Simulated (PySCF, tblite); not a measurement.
**C₄H₄BrF₃Si: geometry, infrared bands and NMR shifts**

Aim: predict the infrared bands and NMR shifts of C₄H₄BrF₃Si (`FC1=C(F)C[Si](F)(Br)C1`).

The runs use tblite 0.8.0 and PySCF 2.14.0, with density-fitted response routines of our own; the level of theory stands in each step. All values are computed, except where a source is named. Atoms count from 0, in the outputs and in this text.

### 1 Starting geometry

13 atoms, charge 0, multiplicity 1; geometry from: force field or distance geometry start.

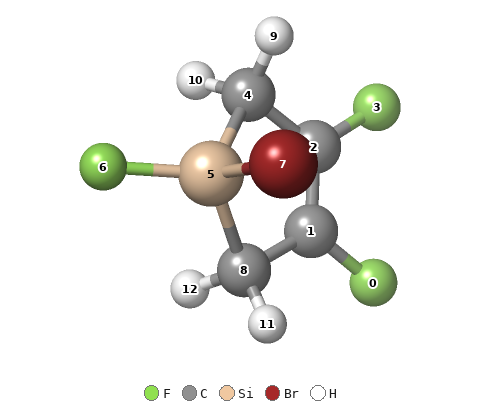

The starting geometry (fluorine green, carbon grey, silicon light orange, bromine red, hydrogen white), atoms numbered.

### 2 Relaxing the molecule with GFN2-xTB

The job: settings as JSON, then the geometry in Å.

```
{"job": {"kind": "relax", "xc": "GFN2-xTB", "basis": "xTB"}, "charge": 0, "multiplicity": 1}
F     -0.777200    -2.573300    -0.420400
C     -0.361400    -1.238900    -0.312100
C      0.901000    -0.969400    -0.116900
F      1.846300    -1.978000    -0.044000
C      1.302100     0.437000     0.005100
Si    -0.335000     1.227200     0.441100
F     -0.502600     2.709100    -0.336100
Br    -0.703800     1.375900     2.636600
C     -1.323200    -0.148800    -0.384400
H      2.040500     0.626600     0.798600
H      1.654500     0.774500    -0.996200
H     -2.270500    -0.342800     0.155900
H     -1.474900     0.101200    -1.445000
```

Run with:

```
> OMP_NUM_THREADS=1 python probes_run.py task.json out
```

This one command runs all jobs of the session in turn.

The program printed:

```text
step      E/eV     max force
  0    -834.67001    2.872
  1    -834.87290    1.369
  2    -834.91908    0.643
  3    -834.95587    0.493
  4    -835.00770    0.473
  5    -835.02359    0.382
  6    -835.03711    0.253
  7    -835.04412    0.212
  8    -835.04943    0.137
  9    -835.05227    0.128
 10    -835.05463    0.146
 11    -835.05719    0.162
 12    -835.06002    0.131
 13    -835.06247    0.108
 14    -835.06423    0.091
 15    -835.06565    0.104
 16    -835.06733    0.118
 17    -835.06928    0.104
 18    -835.07111    0.110
 19    -835.07268    0.099
 20    -835.07426    0.113
 21    -835.07621    0.142
 22    -835.07899    0.160
 23    -835.08267    0.189
 24    -835.08721    0.198
 25    -835.09345    0.208
 26    -835.10361    0.339
 27    -835.11545    0.388
 28    -835.12327    0.199
 29    -835.12624    0.170
 30    -835.12841    0.136
 31    -835.12976    0.117
 32    -835.13170    0.117
 33    -835.13410    0.133
 34    -835.13690    0.139
 35    -835.13896    0.099
 36    -835.14032    0.065
 37    -835.14087    0.054
 38    -835.14120    0.056
 39    -835.14144    0.038
 40    -835.14156    0.025
 41    -835.14162    0.031
 42    -835.14169    0.028
 43    -835.14181    0.020
 44    -835.14189    0.025
 45    -835.14197    0.024
 46    -835.14203    0.018
 47    -835.14208    0.018
 48    -835.14214    0.017
 49    -835.14219    0.020
 50    -835.14223    0.016
 51    -835.14226    0.013
 52    -835.14229    0.012
 53    -835.14231    0.011
 54    -835.14233    0.009
```

Hardware: 1 thread of Arm Neoverse N1, shared host.

Relaxation path: (not every step is listed)

```csv
step,energy from step 0 (eV),largest force (eV/Å)
0,0.0000,2.8723
1,-0.2029,1.3694
2,-0.2491,0.6432
3,-0.2859,0.4929
4,-0.3377,0.4725
5,-0.3536,0.3822
6,-0.3671,0.2531
7,-0.3741,0.2123
8,-0.3794,0.1365
12,-0.3900,0.1314
16,-0.3973,0.1181
20,-0.4042,0.1127
24,-0.4172,0.1983
28,-0.4533,0.1986
32,-0.4617,0.1174
36,-0.4703,0.0646
40,-0.4715,0.0247
44,-0.4719,0.0254
48,-0.4721,0.0171
49,-0.4722,0.0199
50,-0.4722,0.0159
51,-0.4722,0.0128
52,-0.4723,0.0122
53,-0.4723,0.0112
54,-0.4723,0.0093
```

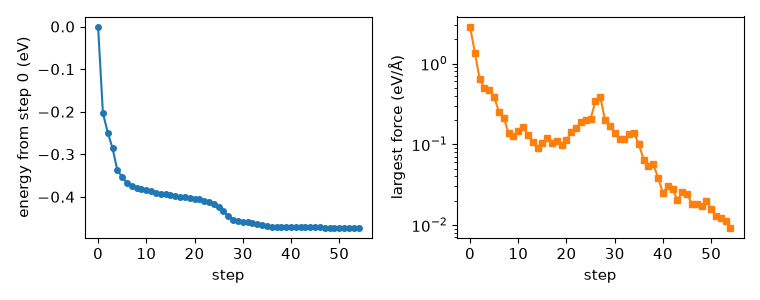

Energy and force, step by step.

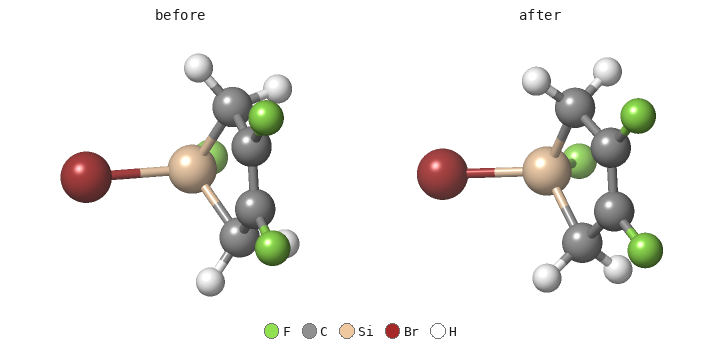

Before and after, at one scale.

Distances of close pairs at the start and the end, largest changes first:

```csv
bond,before (Å),after (Å),change (Å)
Si5–F6,1.682,1.608,-0.074
F0–C1,1.402,1.345,-0.057
C1–C8,1.456,1.497,+0.041
C2–F3,1.384,1.345,-0.039
Si5–Br7,2.231,2.192,-0.039
C2–C4,1.468,1.497,+0.029
C4–Si5,1.869,1.893,+0.023
C4–H10,1.114,1.092,-0.022
```

The end geometry stands in the next job.

### 3 Infrared spectrum with GFN2-xTB

The job: settings as JSON, then the geometry in Å.

```
{"job": {"kind": "ir", "xc": "GFN2-xTB", "basis": "xTB"}, "charge": 0, "multiplicity": 1}
F     -0.783493    -2.446319    -0.915034
C     -0.343391    -1.254014    -0.473893
C      0.939887    -0.974163    -0.283178
F      1.931836    -1.853161    -0.514080
C      1.341285     0.380215     0.210896
Si    -0.328827     1.258560     0.358256
F     -0.448361     2.499363    -0.656801
Br    -0.792991     2.076296     2.338820
C     -1.382835    -0.214358    -0.192838
H      1.891675     0.283219     1.148675
H      2.022034     0.850279    -0.501638
H     -2.083747    -0.585926     0.557281
H     -1.967459    -0.019505    -1.094194
```

The program printed:

```text
mode    cm-1     km/mol
  1      38.7      8.97
  2      85.0      3.76
  3     138.9      6.45
  4     170.5     28.96
  5     180.0     13.64
  6     198.6     14.36
  7     257.9      4.02
  8     293.4     12.39
  9     327.6      1.77
 10     385.9     13.40
 11     471.7      0.00
 12     498.6    106.68
 13     557.6      8.04
 14     731.9      2.36
 15     741.2      0.90
 16     754.8     44.29
 17     784.5    148.58
 18     803.4     51.07
 19     862.3    242.87
 20    1055.3    174.20
 21    1073.9      0.01
 22    1086.4      3.90
 23    1169.0     21.46
 24    1169.2      6.74
 25    1244.8    298.87
 26    1262.9     89.18
 27    1443.0      1.14
 28    1444.3     31.65
 29    1758.2     33.15
 30    2957.7     10.83
 31    2958.6      6.69
 32    2981.5     12.79
 33    2983.1      2.90
```

The strongest bands and the atoms that carry them (share of the mass-weighted mode):

```csv
cm⁻¹,km/mol,atoms
499,106.7,"Si5 60 %, Br7 11 %"
755,44.3,"C4 18 %, C8 17 %, F0 12 %, F3 12 %"
784,148.6,"Si5 18 %, C8 17 %, C4 16 %, H12 16 %"
803,51.1,"Si5 31 %, C4 23 %, C8 22 %"
862,242.9,"Si5 44 %, F6 34 %"
1055,174.2,"C2 24 %, C1 24 %, C8 14 %, C4 14 %"
1245,298.9,"C1 19 %, C2 18 %, C8 18 %, C4 17 %"
1263,89.2,"C2 22 %, C1 21 %, C4 14 %, C8 13 %"
```

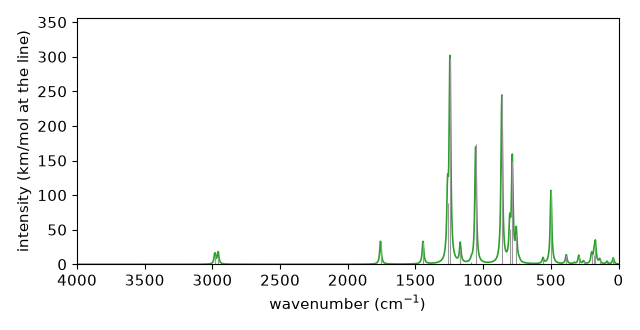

The infrared spectrum from these modes, unscaled. Lines are broadened to a width of 14 cm⁻¹ (Lorentzian).

### 4 Shielding tensors: PBE0/pcSseg-1

The job, as its differences from that of step 3:

```diff
@@ -1,2 +1,2 @@
-{"job": {"kind": "ir", "xc": "GFN2-xTB", "basis": "xTB"}, "charge": 0, "multiplicity": 1}
+{"job": {"kind": "nmr", "xc": "PBE0", "basis": "pcSseg-1"}, "charge": 0, "multiplicity": 1}
 F     -0.783493    -2.446319    -0.915034
```

With the program's defaults for keys left out, this is: GIAO PBE0/pcSseg-1 NMR shielding, non-relativistic, gas phase.

The program printed:

```text
coarse grid: 60256 points
cycle   1  E = -3316.7859676283  dE =  1.630e-01  |g| = 1.039e+00  |ddm| = 3.628e+00
cycle   2  E = -3316.6814969746  dE =  1.045e-01  |g| = 1.223e+00  |ddm| = 1.475e+00
cycle   3  E = -3316.8925571651  dE = -2.111e-01  |g| = 2.526e-01  |ddm| = 1.035e+00
cycle   4  E = -3316.9013760997  dE = -8.819e-03  |g| = 6.095e-02  |ddm| = 1.873e-01
cycle   5  E = -3316.9020888793  dE = -7.128e-04  |g| = 1.206e-02  |ddm| = 5.567e-02
cycle   6  E = -3316.9021212904  dE = -3.241e-05  |g| = 3.028e-03  |ddm| = 1.230e-02
cycle   7  E = -3316.9021227474  dE = -1.457e-06  |g| = 1.201e-03  |ddm| = 3.514e-03
final grid: 126136 points
cycle   8  E = -3316.9021449997  dE =  1.735e-07  |g| = 1.705e-03  |ddm| = 2.619e-03
cycle   9  E = -3316.9021444847  dE =  5.150e-07  |g| = 2.535e-03  |ddm| = 2.986e-03
cycle  10  E = -3316.9021454445  dE = -9.598e-07  |g| = 1.014e-04  |ddm| = 1.748e-03
cycle  11  E = -3316.9021454470  dE = -2.471e-09  |g| = 1.044e-05  |ddm| = 9.982e-05
cycle  12  E = -3316.9021454470  dE = -1.910e-11  |g| = 5.619e-06  |ddm| = 1.232e-05
converged SCF energy = -3316.9021454470

GIAO shielding tensors (ppm)
atom      isotropic    diamagn.    paramagn.     s11        s22        s33       span
  0 F      305.165     471.531    -166.366    216.192    281.312    417.993    201.801
  1 C       39.847     253.354    -213.507    -32.286     67.089     84.738    117.024
  2 C       39.809     253.346    -213.537    -32.303     67.104     84.624    116.927
  3 F      305.128     471.535    -166.407    216.033    281.241    418.109    202.077
  4 C      160.998     260.024     -99.026    144.569    159.886    178.539     33.970
  5 Si     313.581     875.982    -562.400    295.122    301.557    344.064     48.943
  6 F      314.331     466.540    -152.209    274.645    299.869    368.477     93.833
  7 Br    2520.111    3124.442    -604.331   2173.852   2541.348   2845.133    671.280
  8 C      161.041     259.999     -98.958    144.569    160.029    178.526     33.957
  9 H       29.470      30.156      -0.686     25.379     28.724     34.307      8.928
 10 H       29.323      29.885      -0.562     25.399     27.469     35.102      9.703
 11 H       29.463      30.126      -0.663     25.385     28.681     34.323      8.937
 12 H       29.322      29.873      -0.551     25.402     27.456     35.108      9.706
```

Run time: 85 s. Hardware: 1 thread of Arm Neoverse N1, shared host; peak memory 0.88 GiB.

The references, computed at this level on geometries of the same kind, shield at (ppm): 1H TMS 31.72, 13C TMS 186.9, 29Si TMS 349.2, 19F CFCl3 170.9, 79Br HBr 2622. Their shielding less the atom's gives the shift. The references are single molecules in the gas phase, so shifts against H2O, NH3, PH3, H3PO4 or CFCl3 are not on the usual liquid scales and can be off by tens of ppm. Atoms listed in one row are averaged.

```csv
atoms,environment,σ (ppm),δ (ppm),δ scaled to CDCl3
"C1, C2",fully substituted alkene carbon,39.8,147.1,141.7
"C4, C8",allylic sp3 CH2 bonded to Si,161.0,25.9,23.4
"H10, H12",hydrogen on an allylic sp3 CH2 bonded to Si,29.32,2.39,2.36
"H9, H11",hydrogen on an allylic sp3 CH2 bonded to Si,29.47,2.25,2.23
"F0, F3",vinylic fluorine,305.1,-134.2,–
F6,fluorine bonded to Si,314.3,-143.4,–
Si5,"silicon bonded to 2 C, Br, F, in a 5-membered ring",313.6,35.6,–
Br7,bromine bonded to Si,2520,102,–
```

The scaled column applies a straight-line fit of computed shieldings to shifts measured in CDCl3, with any fitted terms for Cl, Br or S neighbours, and one for carbons that bear F (root-mean-square error 0.16 ppm for H, 1.9 ppm for C).

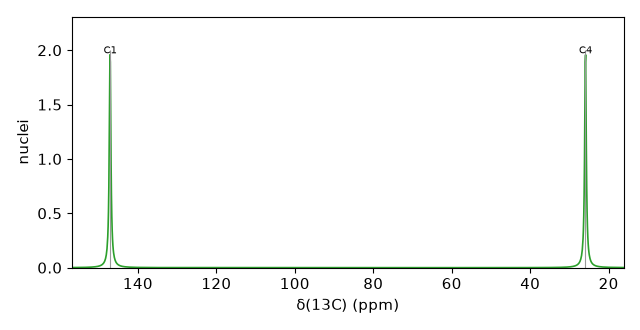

13C lines at the computed shifts, without couplings. Lines are broadened to a width of 0.48 ppm (Lorentzian).

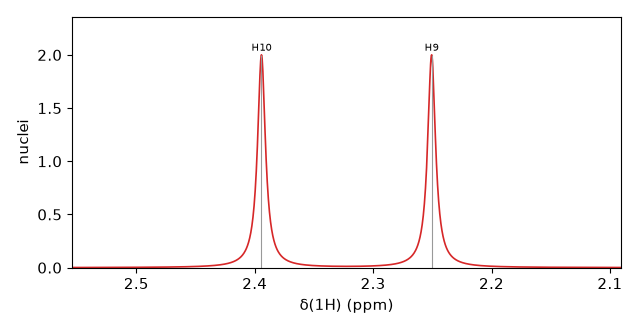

1H lines at the computed shifts, without couplings. Lines are broadened to a width of 0.01 ppm (Lorentzian).

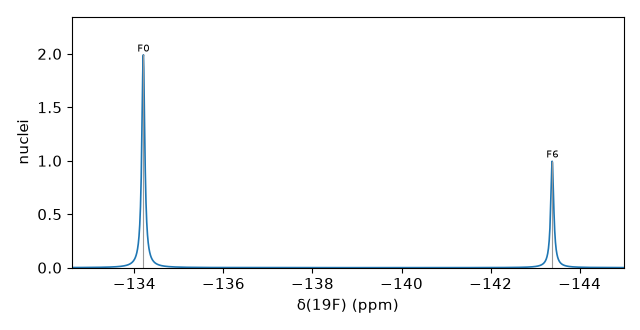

19F lines at the computed shifts, without couplings. Lines are broadened to a width of 0.08 ppm (Lorentzian).

The run also stored atomic charges by several schemes (e):

```csv
atoms,Mulliken,IAO,Hirshfeld,ESP fit
"F0, F3",-0.27,-0.26,-0.08,-0.17
"C1, C2",0.19,0.23,0.06,0.16
"C4, C8",-0.57,-0.60,-0.17,-0.28
Si5,1.31,1.29,0.46,0.29
F6,-0.39,-0.52,-0.19,-0.19
Br7,-0.34,-0.22,-0.08,-0.07
```

IAO charges:

F0 -0.26; C1 0.23; C2 0.23; F3 -0.26; C4 -0.60; Si5 1.29; F6 -0.52; Br7 -0.22; C8 -0.60; H9 0.18; H10 0.18; H11 0.18; H12 0.18

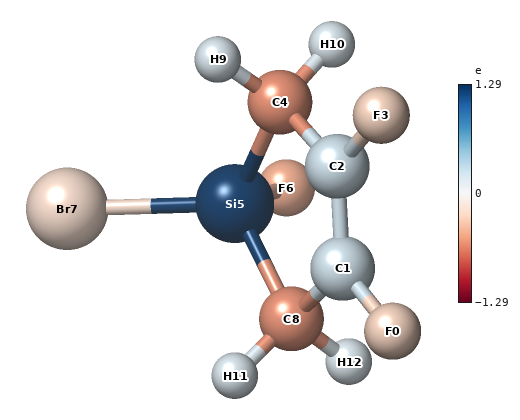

IAO charges, as colours on the atoms.

Mayer bond orders: F0–C1 0.95, C1–C2 1.72, C2–F3 0.95, C2–C4 1.08, C4–Si5 0.87, Si5–F6 0.99, Si5–Br7 0.98, Si5–C8 0.87, C8–C1 1.08.

Ring of atoms C1, C2, C4, Si5, C8: NICS(0) -6.7, NICS(1) -2.8, NICS(1)zz 1.2 ppm (means of both faces).

The fields below are evaluated on a grid from the run's orbitals.

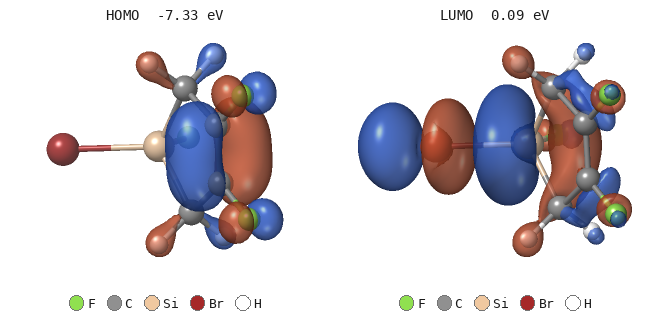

PBE0/pcSseg-1 orbitals near the gap, drawn at the value that encloses 70 % of each; the two colours are the two signs.

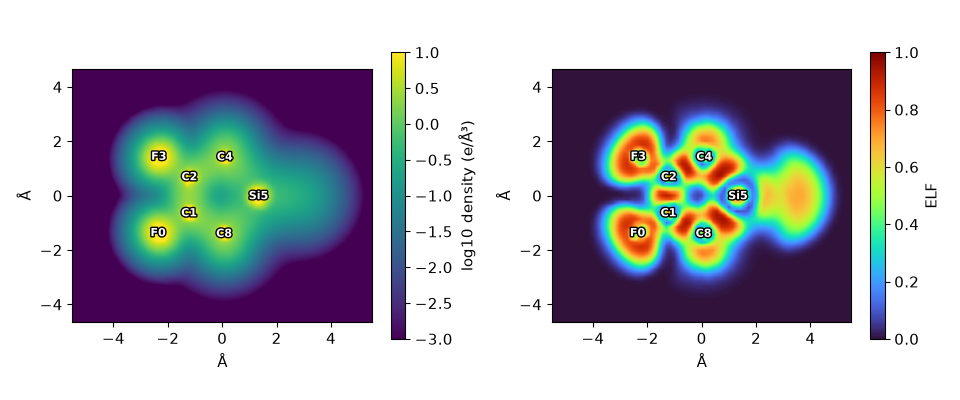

Density (left) and ELF (right) in a plane through or near 7 of the atoms.

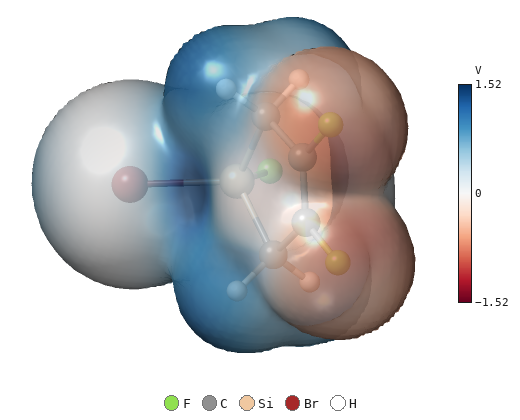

Electrostatic potential on the surface of density 0.002 e/bohr³; red is low, blue high. It runs from -0.77 V near F3 to 1.52 V near Si5.

### 5 Summary of results

| quantity | value |
| --- | --- |
| strongest single infrared mode (GFN2-xTB) | 1245 cm⁻¹, 299 km/mol |
| zero-point energy (GFN2-xTB) | 47.0 kcal/mol |
| 13C shifts against TMS (PBE0/pcSseg-1, means over atoms taken as alike) | 147.1, 25.9 ppm |
| 1H shifts against TMS (PBE0/pcSseg-1, means over atoms taken as alike) | 2.39, 2.25 ppm |
| 19F shifts against CFCl3 (PBE0/pcSseg-1, means over atoms taken as alike) | -134.2, -143.4 ppm |
| 29Si shifts against TMS (PBE0/pcSseg-1) | 35.6 ppm |
| 79Br shifts against HBr (PBE0/pcSseg-1) | 102 ppm |
| surface potential, least and greatest | -0.77 V and 1.52 V |

What this shows: Relaxing lowered the energy by 0.472 eV in 54 steps; the close pair that moved most is Si5–F6, from 1.682 to 1.608 Å. No mode is imaginary among the 33: a minimum at this level. The strongest single mode, at 1245 cm⁻¹, has its largest shares on C1, C2, C8 and C4 (the list is cut at 4 atoms). Unscaled tight-binding wavenumbers are off by several per cent, some by more. Its intensities can rank the bands wrongly. C1, C2 (mean) (fully substituted alkene carbon) lies farthest downfield among carbon, at 147.1 ppm; the olefinic region. At PBE0/pcSseg-1: Shielding is most anisotropic at Br7 (span 671 ppm, paramagnetic term -604 ppm). Spin-orbit coupling is left out, which matters for shieldings and couplings at and beside the heavy atoms.
